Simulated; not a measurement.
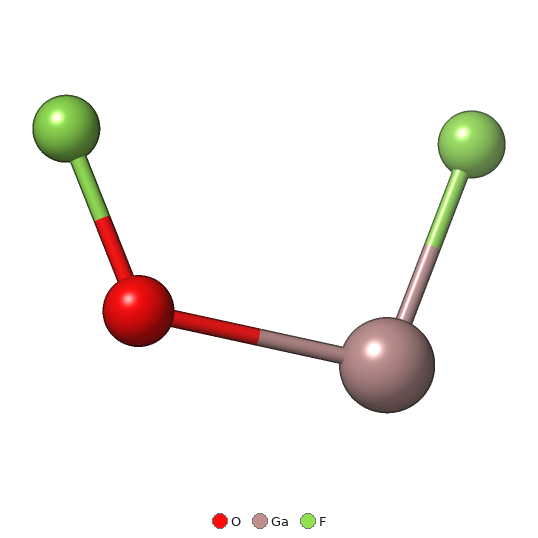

Charge −1, singlet. The computed structure is the end point of a PBE0-D4/def2-TZVPD optimisation. No frequency run is at hand to confirm it as a minimum. Level of theory: RKS PBE0-D4/def2-TZVPPD.

Computed properties:

The species is GaOF2(-).
- HOMO energy (Kohn–Sham orbital): −1.27 eV

Time and hardware: the PBE0-D4/def2-TZVPPD run behind this (4 atoms in its input) took 3.2 s on 2 threads of Arm Neoverse V2. The host was shared, and the program was a development build.
